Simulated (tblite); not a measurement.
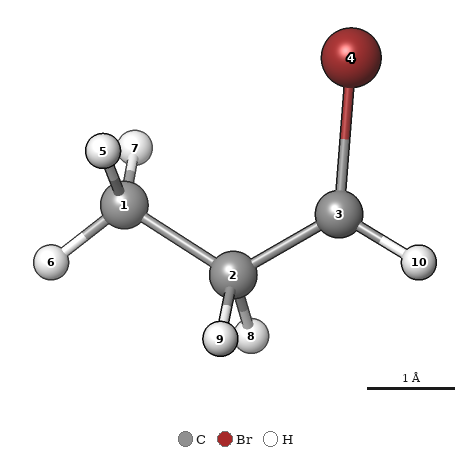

**Figure 1.** The structure (ball-and-stick view, seen at a tilt; atoms are numbered from 1 in the order of the input). Bond lengths as drawn: Br–C 1.81 Å, C–C 1.43 to 1.51 Å and C–H 1.09 to 1.11 Å.

**Run report: C3H6Br (charge +1), frequency calculation**

The run: frequency calculation of C3H6Br, charge +1, SMILES CCC=[Br+]. Method and program: GFN2-xTB harmonic vibrations, gas phase (tblite 0.8.0).

**Input**
```
{"job": {"kind": "ir", "xc": "GFN2-xTB", "basis": "xTB"}, "charge": 1, "multiplicity": 1}
C     -1.207883     0.434779    -0.062657
C     -0.098145    -0.551713    -0.335777
C      1.253210    -0.136738    -0.117839
Br     1.726590     1.503641     0.468795
H     -1.197334     0.758443     0.977024
H     -2.174794    -0.014704    -0.268576
H     -1.105847     1.323461    -0.683778
H     -0.156097    -0.952053    -1.367893
H     -0.246609    -1.493749     0.229591
H      2.072621    -0.828894    -0.305723
```

The first line tells a small driver script what to run in tblite; the rest is the geometry in Å.

Launch command:
```bash
OMP_NUM_THREADS=1 python <driver script> task.json out
```

**Output**
```
mode    cm-1     km/mol
  1     152.8      1.88
  2     180.4      1.67
  3     222.8     11.40
  4     495.8      0.91
  5     586.6     62.68
  6     728.2     21.18
  7     752.8      2.47
  8     921.5      0.05
  9     969.6     57.90
 10    1051.8      3.94
 11    1085.4      0.09
 12    1125.0     45.82
 13    1210.1    357.84
 14    1236.9     12.39
 15    1340.5     13.28
 16    1408.4     43.99
 17    1445.7     19.76
 18    1446.7     30.39
 19    2755.6     60.21
 20    2826.5    108.59
 21    2975.4     33.09
 22    3034.1      0.09
 23    3042.7     21.97
 24    3080.4      3.52
ZPE 203.818  H(298)-E 220.497  G(298)-E 126.447 kJ/mol  S 315.44 J/(mol K)
```

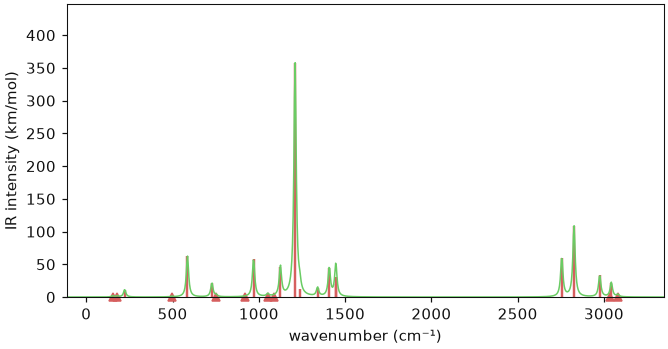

**Figure 2.** Harmonic infrared spectrum, unscaled: sticks (degenerate modes added up, dark ones marked on the axis) with a Lorentzian envelope of 16 cm⁻¹ full width, scaled to the tallest stick. 24 modes from 153 to 3080 cm⁻¹, none imaginary. The strongest line is at 1210 cm⁻¹ (358 km/mol).

**Summary**

- outcome: converged
- total energy: −354.9023 eV
- zero-point energy: 48.7130 kcal/mol
- hardware: 1 CPU thread, shared host
- peak memory: 0.4 GiB

Cost: the GFN2-xTB harmonic vibrations run behind this (10 atoms in its input) took 0.24 s on one thread of Arm Neoverse V1. The machine was shared, so the time is rough.
